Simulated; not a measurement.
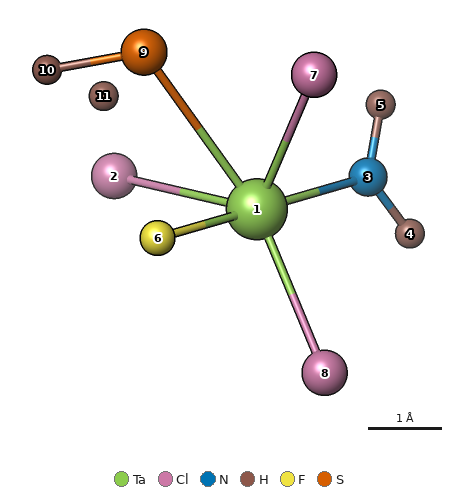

Figure 1. The starting structure (ball-and-stick view, seen at a tilt; atoms are numbered from 1 in the order of the input). Sticks mark near contacts. Bond lengths as drawn: Cl–Ta 2.47 to 2.82 Å, F–Ta 1.93 Å, H–N 1.06 Å, H–S 1.40 Å, N–Ta 2.16 Å and S–Ta 2.80 Å.

## Run report: TaNH$_{4}$SCl$_{3}$F, geometry relaxation (part 1 of 2)

- system: TaNH$_{4}$SCl$_{3}$F
- method: RHF/def2-SVP

The input holds or restrains some coordinates. It belongs to a series of runs on one base structure; here: pulled along the bonds that form and break, towards end A. Figures and captions count atoms from 1; the log counts them from 0 in places.

What the program printed
```
The last accepted step is kept in [file] (removed where the run ends without a failure and the disk answers)
Engine: dft, aarch64-unknown-linux-gnu
Functional definition: HF
  exchange = exact_x
  correlation = 0
1556 factors; integrals over basis functions are off by at most 3.1e-4 eV
mean field evaluation 1: about -54085.8707 eV, gradient 6.1e1 eV
mean field evaluation 2: about -54086.1269 eV, gradient 6.1e1 eV
mean field evaluation 4: about -54095.8794 eV, gradient 7.6e0 eV
mean field evaluation 8: about -54096.0834 eV, gradient 8.6e-1 eV
mean field -54096.08980862 eV, -1987.9946328200 hartree, gradient 2.2e-5 eV, S^2 0.000000; 0 other end points of the search recorded, 0 dependent functions left out
the calculation of the forces begins
reference -54096.08980862 eV, -1987.9946328200 hartree; 50, 50 occupied and 102, 102 virtual orbitals, 1556 factors
relax step   1: F+E_penalty+E_count = -54096.08980862 eV  Δ(F+E_penalty+E_count) = +0.000e0 eV  max|allowed force component| = 5.277e0 eV/Å  E_restraint = 27.46732328 eV  max|allowed force component, restraints' pulls added| = 2.808e1 eV/Å  Δτ_max = 0.0000 Å  (45 SCF iters, accepted)
  distance Ta 0 - S 8 = 2.8000 Å
  distance H 10 - Cl 1 = 1.6808 Å
  distance Ta 0 - Cl 1 = 2.8200 Å
  distance H 10 - S 8 = 1.7285 Å
these checks for a lower state are left out or cut short: starts, cluster_reference, orbital_swaps, neighbouring_geometries, increment
1556 factors; integrals over basis functions are off by at most 4.3e-4 eV
mean field evaluation 16: about -54095.2980 eV, gradient 1.6e2 eV
mean field -54097.20457475 eV, -1988.0355997199 hartree, gradient 2.0e-5 eV, S^2 0.000000; 0 other end points of the search recorded, 0 dependent functions left out
[... from here on the field's lines of each further geometry are left out, up to the last ...]
relax step   2: F+E_penalty+E_count = -54097.20457475 eV  Δ(F+E_penalty+E_count) = -1.115e0 eV  max|allowed force component| = 4.565e0 eV/Å  E_restraint = 11.82573307 eV  max|allowed force component, restraints' pulls added| = 1.955e1 eV/Å  Δτ_max = 0.1949 Å  (48 SCF iters, accepted)
relax step   3: F+E_penalty+E_count = -54098.38836450 eV  Δ(F+E_penalty+E_count) = -1.184e0 eV  max|allowed force component| = 3.577e0 eV/Å  E_restraint = 3.11422509 eV  max|allowed force component, restraints' pulls added| = 8.437e0 eV/Å  Δτ_max = 0.1948 Å  (45 SCF iters, accepted)
relax step   4: F+E_penalty+E_count = -54099.95742177 eV  Δ(F+E_penalty+E_count) = -1.569e0 eV  max|allowed force component| = 2.937e0 eV/Å  E_restraint = 0.34217950 eV  max|allowed force component, restraints' pulls added| = 3.421e0 eV/Å  Δτ_max = 0.1947 Å  (42 SCF iters, accepted)
relax step   5: F+E_penalty+E_count = -54101.32089496 eV  Δ(F+E_penalty+E_count) = -1.363e0 eV  max|allowed force component| = 1.770e0 eV/Å  E_restraint = 0.01185107 eV  max|allowed force component, restraints' pulls added| = 1.584e0 eV/Å  Δτ_max = 0.1949 Å  (46 SCF iters, accepted)
relax step   6: F+E_penalty+E_count = -54101.70403246 eV  Δ(F+E_penalty+E_count) = -3.831e-1 eV  max|allowed force component| = 1.160e0 eV/Å  E_restraint = 0.09177203 eV  max|allowed force component, restraints' pulls added| = 1.495e0 eV/Å  Δτ_max = 0.1940 Å  (42 SCF iters, accepted)
relax step   7: F+E_penalty+E_count = -54101.84785568 eV  Δ(F+E_penalty+E_count) = -1.438e-1 eV  max|allowed force component| = 1.049e0 eV/Å  E_restraint = 0.06314866 eV  max|allowed force component, restraints' pulls added| = 1.003e0 eV/Å  Δτ_max = 0.2000 Å  (41 SCF iters, accepted)
relax step   8: F+E_penalty+E_count = -54101.95088108 eV  Δ(F+E_penalty+E_count) = -1.030e-1 eV  max|allowed force component| = 1.051e0 eV/Å  E_restraint = 0.04438469 eV  max|allowed force component, restraints' pulls added| = 5.908e-1 eV/Å  Δτ_max = 0.2000 Å  (41 SCF iters, accepted)
relax step   9: F+E_penalty+E_count = -54102.04254783 eV  Δ(F+E_penalty+E_count) = -9.167e-2 eV  max|allowed force component| = 1.050e0 eV/Å  E_restraint = 0.03562952 eV  max|allowed force component, restraints' pulls added| = 5.132e-1 eV/Å  Δτ_max = 0.2000 Å  (40 SCF iters, accepted)
relax step  10: F+E_penalty+E_count = -54102.11036367 eV  Δ(F+E_penalty+E_count) = -6.782e-2 eV  max|allowed force component| = 1.047e0 eV/Å  E_restraint = 0.02832278 eV  max|allowed force component, restraints' pulls added| = 6.309e-1 eV/Å  Δτ_max = 0.1951 Å  (40 SCF iters, accepted)
relax step  11: F+E_penalty+E_count = -54102.20466604 eV  Δ(F+E_penalty+E_count) = -9.430e-2 eV  max|allowed force component| = 9.974e-1 eV/Å  E_restraint = 0.02516171 eV  max|allowed force component, restraints' pulls added| = 4.561e-1 eV/Å  Δτ_max = 0.2000 Å  (40 SCF iters, accepted)
relax step  12: F+E_penalty+E_count = -54102.28077316 eV  Δ(F+E_penalty+E_count) = -7.611e-2 eV  max|allowed force component| = 9.824e-1 eV/Å  E_restraint = 0.02292465 eV  max|allowed force component, restraints' pulls added| = 3.451e-1 eV/Å  Δτ_max = 0.1949 Å  (41 SCF iters, accepted)
relax step  13: F+E_penalty+E_count = -54102.34829504 eV  Δ(F+E_penalty+E_count) = -6.752e-2 eV  max|allowed force component| = 1.005e0 eV/Å  E_restraint = 0.02417633 eV  max|allowed force component, restraints' pulls added| = 3.147e-1 eV/Å  Δτ_max = 0.1999 Å  (40 SCF iters, accepted)
relax step  14: F+E_penalty+E_count = -54102.37491949 eV  Δ(F+E_penalty+E_count) = -2.662e-2 eV  max|allowed force component| = 1.147e0 eV/Å  E_restraint = 0.01751027 eV  max|allowed force component, restraints' pulls added| = 5.334e-1 eV/Å  Δτ_max = 0.1967 Å  (41 SCF iters, accepted)
relax step  15: F+E_penalty+E_count = -54102.38619334 eV  Δ(F+E_penalty+E_count) = -1.127e-2 eV  max|allowed force component| = 1.158e0 eV/Å  E_restraint = 0.01683038 eV  max|allowed force component, restraints' pulls added| = 7.750e-1 eV/Å  Δτ_max = 0.1901 Å  (41 SCF iters, accepted)
relax step  16: F+E_penalty+E_count = -54102.42428133 eV  Δ(F+E_penalty+E_count) = -3.809e-2 eV  max|allowed force component| = 1.018e0 eV/Å  E_restraint = 0.02554177 eV  max|allowed force component, restraints' pulls added| = 2.421e-1 eV/Å  Δτ_max = 0.1708 Å  (40 SCF iters, accepted)
the calculation of the forces begins
reference -54102.42767566 eV, -1988.2275451379 hartree; 50, 50 occupied and 102, 102 virtual orbitals, 1556 factors
relax step  17: F+E_penalty+E_count = -54102.42767566 eV  Δ(F+E_penalty+E_count) = -3.394e-3 eV  max|allowed force component| = 1.032e0 eV/Å  E_restraint = 0.02483962 eV  max|allowed force component, restraints' pulls added| = 1.358e-1 eV/Å  Δτ_max = 0.0440 Å  (41 SCF iters, accepted)
```

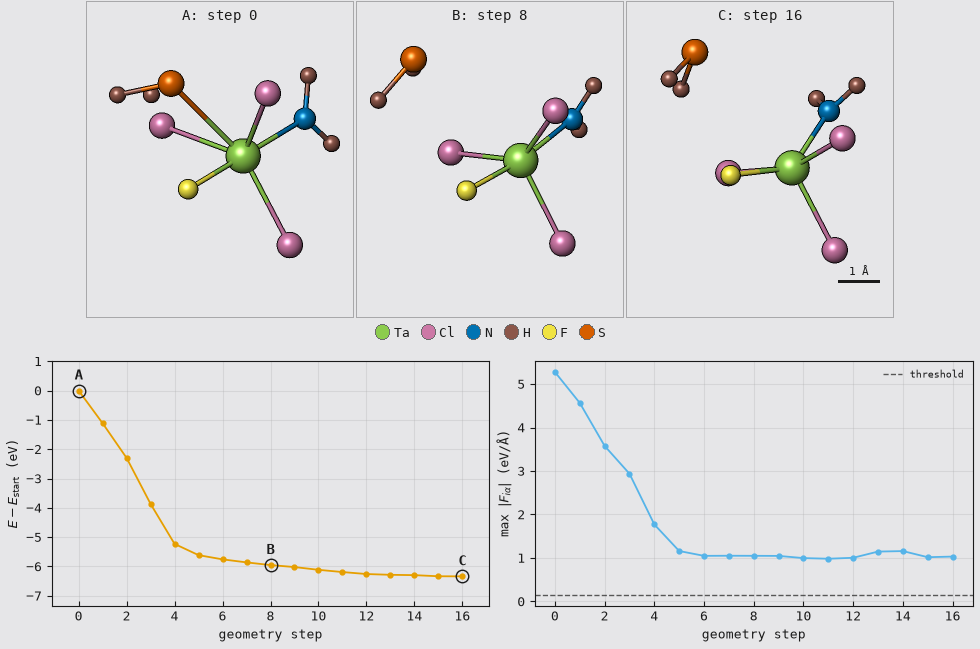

Figure 2. Frames of the restrained relaxation (ball-and-stick view, seen at a tilt) above the curves, on which the letters mark them (the first geometry is step 0 here and step 1 in the log).

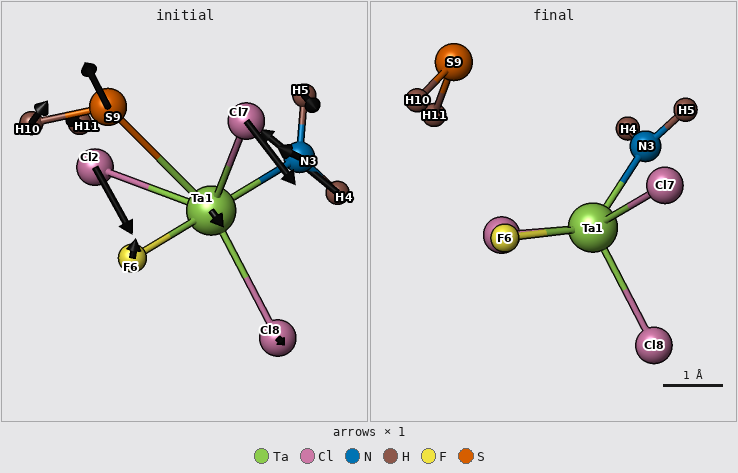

Figure 3. Before (left) and after (right) the restrained relaxation, at one scale (ball-and-stick view, seen at a tilt). The black arrows give the displacements, at true length. H4 moves most after the best rigid fit: 1.74 Å. Largest moves by element: H 1.74 Å, Cl 1.39 Å, S 1.36 Å, N 0.51 Å, Ta 0.37 Å, F 0.35 Å. Among the contacts that change: Ta1–S9 2.800 → 3.701 Å, Ta1–Cl2 2.820 → 2.444 Å, S9–H11 1.728 → 1.370 Å, Ta1–N3 2.160 → 1.955 Å. Bonds break: Ta1–S9 (2.80 → 3.70 Å). Among the angles that change: Cl2–Ta1–Cl7 120.0° → 163.9°, N3–Ta1–F6 180.0° → 138.6°, Cl2–Ta1–Cl8 120.0° → 97.8°. The energy falls by 6.338 eV in 16 geometry steps. Largest force component: 5.3 eV/Å at the start, 1 eV/Å at the end. (Atoms are counted from 1 in the order of the input.)

```
  distance Ta 0 - S 8 = 3.7008 Å
  distance H 10 - Cl 1 = 2.5797 Å
  distance Ta 0 - Cl 1 = 2.4438 Å
  distance H 10 - S 8 = 1.3705 Å
1556 factors; integrals over basis functions are off by at most 7.1e-4 eV
mean field -54102.42767566 eV, -1988.2275451379 hartree, gradient 1.5e-5 eV, S^2 0.000000; 1 other end points of the search recorded, 0 dependent functions left out
the calculation of the forces begins
reference -54102.42767566 eV, -1988.2275451379 hartree; 50, 50 occupied and 102, 102 virtual orbitals, 1556 factors
Total energy: -54102.42767566 eV, -1988.2275451379 hartree
Atom 0 at    -0.248035    -0.276952     0.016900 Å, force     0.781895    -0.168769     0.054123 eV/Å
Atom 1 at     2.077508    -1.026506    -0.028356 Å, force    -0.800043    -0.047461     0.101886 eV/Å
Atom 2 at     0.155671     0.378628     1.813794 Å, force    -0.038416    -0.061827    -0.127229 eV/Å
Atom 3 at     1.051374     0.282762     2.255622 Å, force     0.058933    -0.025235     0.013154 eV/Å
Atom 4 at    -0.432135     1.015904     2.318580 Å, force    -0.047077     0.050651     0.036718 eV/Å
Atom 5 at     0.013742     0.250506    -1.766996 Å, force    -0.025298     0.000767    -0.036466 eV/Å
Atom 6 at    -2.185947     1.030128     0.080823 Å, force    -0.009556     0.000211     0.006722 eV/Å
Atom 7 at    -1.239566    -2.340389     0.141403 Å, force    -0.000361    -0.040343     0.014852 eV/Å
Atom 8 at     1.990505     2.600459    -0.619981 Å, force     0.486408    -0.719175     0.116016 eV/Å
Atom 9 at     1.614978     2.534751    -1.894710 Å, force    -0.012965    -0.020860    -0.110255 eV/Å
Atom 10 at     2.666406     1.408508    -0.643978 Å, force    -0.393519     1.032041    -0.069522 eV/Å
Dipole moment:     0.030483     0.154741     0.406741 e Å
```

Trajectory as extended XYZ (Å, eV, eV/Å), 17 frames, from step=1 to step=17
```
11
Properties=species:S:1:pos:R:3:forces:R:3 step=1 energy=-54096.08981
Ta    0.0000    0.0000    0.0000    0.1191   2.4433   1.2474
Cl    2.8200    0.0000    0.0000   -1.8509   0.0499  -0.3266
N     0.0000    0.0000    2.1600    0.0854  -0.1319  -2.8943
H    -0.2456   -0.8845    2.6900    0.6931   2.3439  -0.5779
H     0.2456    0.8845    2.6900   -0.6734  -2.3340  -0.5536
F     0.0000    0.0000   -1.9300   -0.5887  -2.1319   1.0830
Cl   -1.2350    2.1390    0.0000   -2.7737  -2.3728   2.1724
Cl   -1.2350   -2.1390    0.0000    1.2160   1.9962  -0.0055
S     0.8829    2.3648   -1.2117    5.2765  -0.2860  -0.6607
H     2.0020    2.0925   -2.0076   -0.7173   0.0653  -0.0367
H     2.2296    1.4005   -0.7176   -0.7861   0.3581   0.5526
11
Properties=species:S:1:pos:R:3:forces:R:3 step=2 energy=-54097.20458
Ta    0.0277   -0.1200    0.0724    0.4462   2.9497  -0.4778
Cl    2.7668   -0.1306    0.0637   -2.4108  -0.8700   0.1601
N     0.0013   -0.0027    2.1382    0.0817  -0.3516  -1.9445
H    -0.2398   -0.8650    2.6847    0.5301   1.8590  -0.4263
H     0.2397    0.8644    2.6833   -0.6035  -1.9097  -0.6284
F    -0.0053   -0.0233   -1.9039   -0.1858  -1.2987   2.3302
Cl   -1.2506    2.1088    0.0180   -1.3386  -2.8441   1.7286
Cl   -1.2251   -2.1241    0.0004    0.9583   1.2698   0.2470
S     0.9955    2.5044   -1.2703    4.5654  -1.3471   0.2461
H     2.0171    2.0894   -2.0242    0.2278   0.5750  -1.7616
H     2.1372    1.5564   -0.7893   -2.2708   1.9677   0.5266
11
Properties=species:S:1:pos:R:3:forces:R:3 step=3 energy=-54098.38836
Ta    0.0603   -0.2163    0.1261    0.4818   3.5767  -1.5688
Cl    2.6810   -0.2790    0.1338   -2.6366  -0.6359   0.0291
N     0.0030   -0.0095    2.1184    0.1623  -0.2863  -0.8751
H    -0.2345   -0.8453    2.6817    0.3462   1.2723  -0.2380
H     0.2317    0.8421    2.6732   -0.5427  -1.4604  -0.6221
F    -0.0028   -0.0327   -1.8616    0.1337  -0.9026   2.6434
Cl   -1.2568    2.0605    0.0405   -0.2384  -2.9464   1.3010
Cl   -1.2135   -2.1140    0.0078    0.4401   0.2101   0.3229
S     1.1002    2.6185   -1.3320    2.3386  -0.3384   0.4158
H     2.0299    2.1033   -2.0735    0.8525   0.4639  -3.0627
H     2.0661    1.7302   -0.8412   -1.3376   1.0470   1.6545
11
Properties=species:S:1:pos:R:3:forces:R:3 step=4 energy=-54099.95742
Ta    0.0576   -0.2403    0.1528    0.2174   2.9374  -1.5620
Cl    2.5489   -0.3938    0.1716   -1.9430  -0.3156  -0.1416
N     0.0094   -0.0197    2.1004    0.0131  -0.1528   0.0722
H    -0.2291   -0.8238    2.6808    0.2053   0.5887  -0.0111
H     0.2153    0.8148    2.6576   -0.3546  -0.7848  -0.3486
F     0.0097   -0.0549   -1.7905    0.2489  -0.4345   1.6041
Cl   -1.2456    1.9520    0.0804    0.3376  -2.4203   0.7783
Cl   -1.2016   -2.1218    0.0238    0.0886  -0.3058   0.3277
S     1.2135    2.7577   -1.4074    1.8005  -0.4608   0.2920
H     2.0447    2.1333   -2.1941    0.3339   0.4383  -2.5889
H     2.0417    1.8543   -0.8023   -0.9476   0.9102   1.5779
11
Properties=species:S:1:pos:R:3:forces:R:3 step=5 energy=-54101.32089
Ta    0.0086   -0.1877    0.1493    0.7265   0.1966  -0.4156
Cl    2.4391   -0.4641    0.1577   -1.2617  -0.0062  -0.1580
N    -0.0043   -0.0230    2.0976   -0.0861  -0.2828   0.3740
H    -0.2153   -0.8138    2.6892    0.1924   0.1275   0.1094
H     0.1902    0.7937    2.6568   -0.1705  -0.1718   0.0048
F     0.0345   -0.0676   -1.7508    0.1415  -0.1186   0.1179
Cl   -1.2364    1.7896    0.1366   -0.2559  -0.2926   0.1042
Cl   -1.1907   -2.1324    0.0593    0.0161  -0.1092   0.2438
S     1.3600    2.8499   -1.4745    1.7704  -1.2060   0.5196
H     2.0519    2.1687   -2.3856   -0.2441   0.4500  -0.8714
H     2.0268    1.9444   -0.6625   -0.8284   1.4132  -0.0287
```

Run time: the run behind this (11 atoms in its input) took 56 s of wall time on 4 threads of Arm Neoverse V1, with a peak memory of 0.5 GiB. Launch command: `dft run input.yaml --threads 4 --pin off --max-ram 5120MiB --backend cpu --events-out ev --progress --plain --runs-dir out`. The host was shared, so the time is rough. The program was a development build.
